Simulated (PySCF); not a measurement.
**Al₂Cl₄H₄N₂: density, localisation and related maps**

The calculation's input:

```
{"job": {"kind": "nmr", "xc": "PBE0", "basis": {"default": "pcSseg-1", "Al": "pcSseg-2"}}, "charge": 0, "multiplicity": 1}
Al    -1.325412    -0.189099    -0.346751
Cl    -2.789444    -0.295279     1.164508
Cl    -1.840795    -0.340450    -2.386179
N     -0.158588     1.333222    -0.046854
Al     1.345603     0.175432     0.352823
Cl     2.795218     0.284047    -1.172625
Cl     1.882633     0.325509     2.386704
N      0.176363    -1.347300     0.061559
H     -0.445328     1.933741     0.729143
H     -0.030325     1.939477    -0.859487
H      0.459956    -1.954522    -0.710182
H      0.045599    -1.947519     0.878331
```

Command:

```sh
OMP_NUM_THREADS=1 python probes_run.py task.json out
```

Geometry: PBE0-D3(BJ)/def2-SVP.

Theory: PySCF, PBE0/pcSseg-1 Al:pcSseg-2, SCF density, gas phase, non-relativistic.

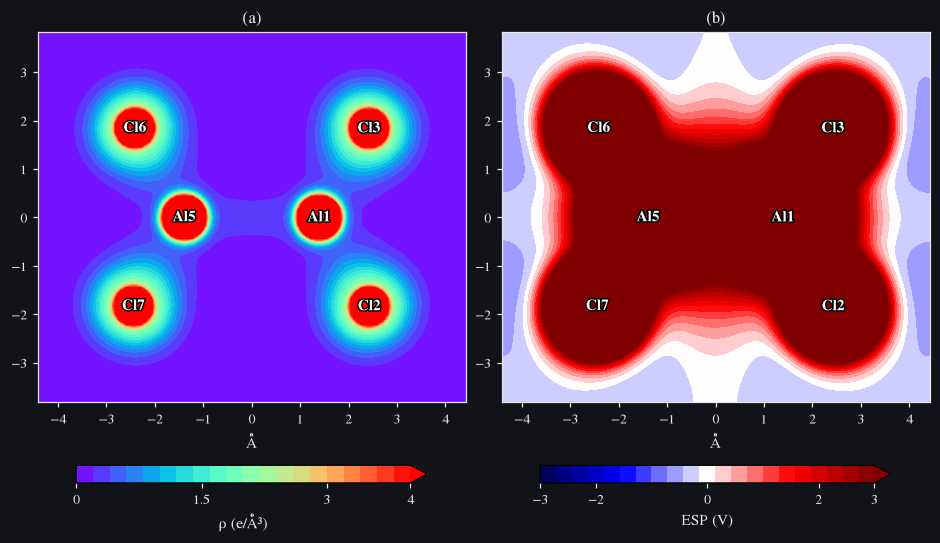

Figure 1. (a) total electron density; (b) molecular electrostatic potential on the plane of atoms Cl6, Al5 and Cl7.

### What do the fields say about this system?

The section cuts through Al and Cl sites. Al–Cl (2.11 Å): the density is about 0.76 e/Å³ at the midpoint. In this plane, outside the dense part of the molecule, the potential is most negative (−0.6 V) near Cl2, Cl3, Cl6 and Cl7.

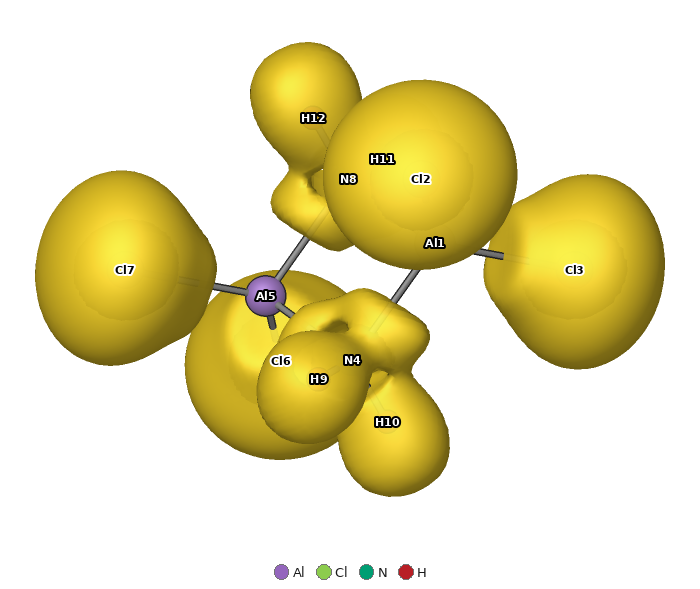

Figure 2. Isosurface of the ELF at 0.75 (yellow), seen at a tilt. Core shells and regions of very low density are left out.

### Describe the localisation domains.

At this value the surface marks out four regions on Cl in which the atom's valence shell and bonds are merged and two joined regions spread over several atoms (H, N), in which their bonds and any lone pairs are merged. Along the contacts the grid gives the following. Al–N (1.94 Å): the ELF peaks at about 0.95 between the atoms, as expected for a polar covalent bond. Al–Cl (2.11 Å): the ELF peaks at about 0.85 in the valence shell of Cl, 0.9 Å from its nucleus, and is about 0.85 at the midpoint.

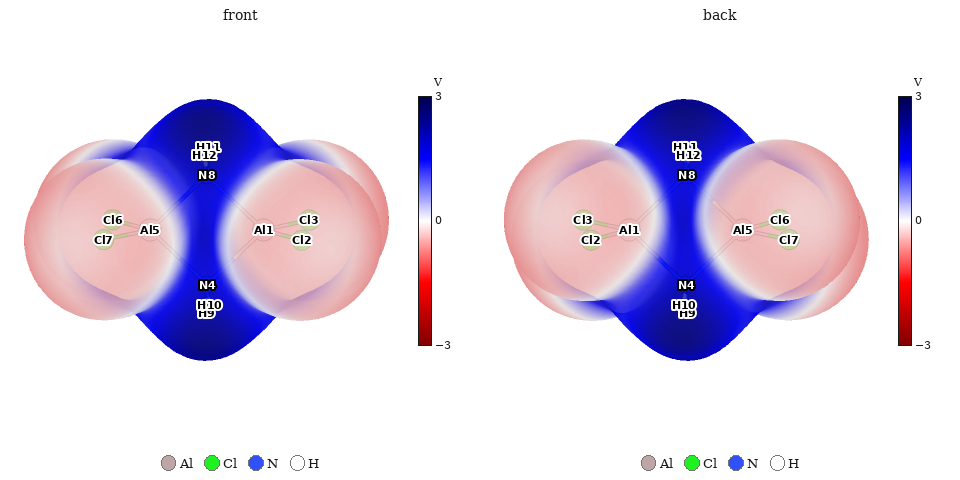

Figure 3. The electrostatic potential painted on the density surface at 0.002 e/bohr³, seen from the front and from behind; red is negative and blue positive.

### Describe the electrostatic potential map.

The most negative region (about −0.6 V, or −14 kcal/mol for a unit charge) lies over Cl2, Cl3, Cl6 and Cl7, the most positive (about +2.5 V, or +58 kcal/mol for a unit charge) over H9, H10, H11 and H12.

### What dipole moment does the calculation give?

Its dipole moment is 0.04 D.

The PBE0/pcSseg-1 Al:pcSseg-2 NMR shielding run behind this (12 atoms in its input) took 28 s on one thread of AMD EPYC 9R45, with a peak memory of 1.3 GiB. The host was shared with other jobs, which can slow a run.
